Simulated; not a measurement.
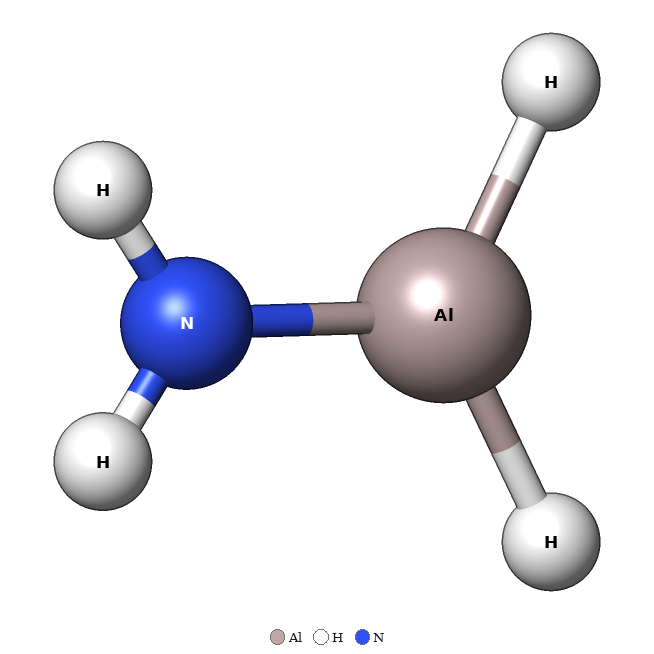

Rendered structure (ball-and-stick style). Every bond is drawn as one stick, whatever its order.

Which formula does it have?

AlH4N, 6 atoms: 1 aluminium, 4 hydrogen and 1 nitrogen.

Count the bonded pairs by element.

2 Al–H, 2 N–H, 1 Al–N. Sticks follow a distance rule.

What is the point group of this geometry?

C2v.

More results for the same structure follow; atom numbers are the same in all pictures, views and colours differ. The geometry was computed by an optimisation with PBE0-D4/def2-TZVP.

**Geometry**

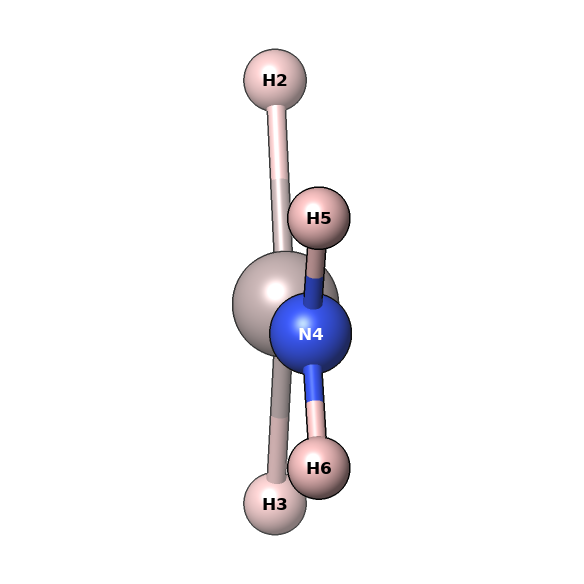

Al1 lies behind N4. The molecule seen nearly along the N4–Al1 bond, N4 in front. Depth is shown by fading: the farther an atom, the more it takes the colour of the background.

What is the torsion angle H5–N4–Al1–H2? The sign is positive where the front bond must turn clockwise to cover the back bond.

0°, synperiplanar (eclipsed).

**Vibrations**

Harmonic vibrations computed with RKS PBE0-D4/def2-TZVP at a stationary point of the same level.

How many vibrational modes are there, and where do they lie?

12 modes: 423, 443, 494, 606, 735, 752, 834, 1568, 1934, 1939, 3607, 3698 cm⁻¹.

**Electronic properties**

Method: RKS PBE0-D4/def2-TZVPP.

What is the HOMO energy (Kohn–Sham orbital)?

−7.58 eV.

Give the LUMO energy (Kohn–Sham orbital) at this level.

−0.64 eV.

**Dipole moment**

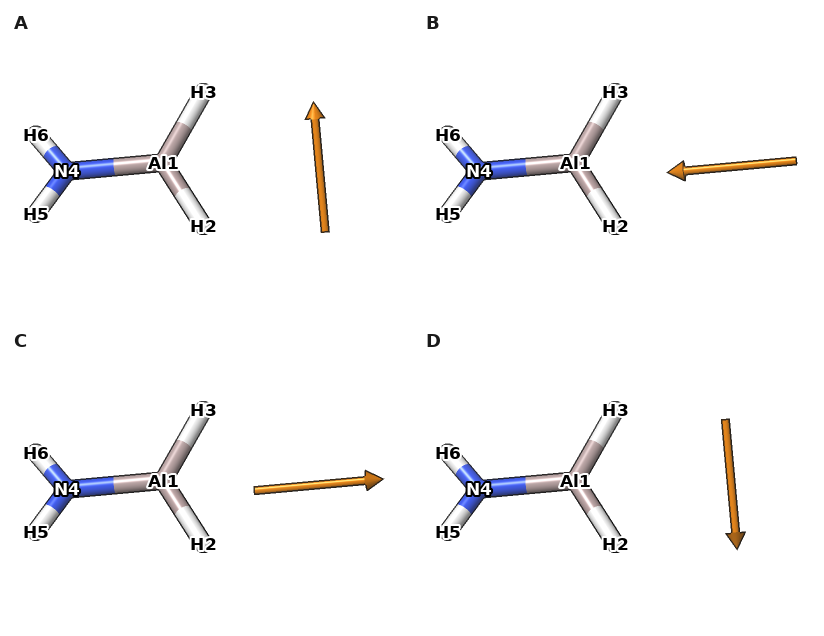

The same molecule four times, each with an arrow. Properties computed with RKS PBE0-D4/def2-TZVP.

Which arrow points along the dipole moment, from the negative to the positive end?

B. The dipole moment is 1.29 D; it points from the side of H2, H3 to the side of H5, H6 (the outermost atoms at the two ends).

**Charges**

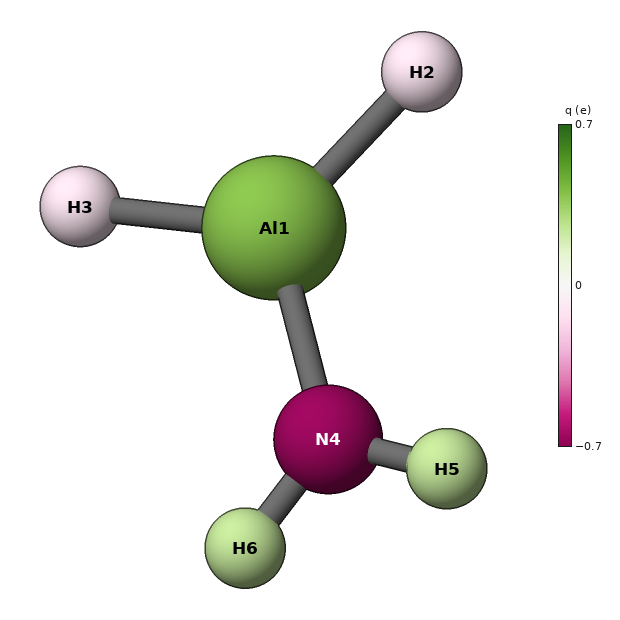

Atoms are coloured by their Mulliken charges. Level of theory: RKS PBE0-D4/def2-TZVP.

Give the Mulliken charges atom by atom.

```tsv
atom	value (e)
Al1	0.39
H2	−0.11
H3	−0.11
N4	−0.65
H5	0.24
H6	0.24
```

Mulliken values depend strongly on the basis set and can even reverse the polarity of a bond.

Wall-clock times with 6 atoms in the input: PBE0-D4/def2-TZVPP, 0.6 s; PBE0-D4/def2-TZVP relaxation, 4 s; PBE0-D4/def2-TZVP vibrational analysis, 13 s. They ran on 4 threads (processor not recorded). This isn't a like-for-like benchmark. The program was a development build.
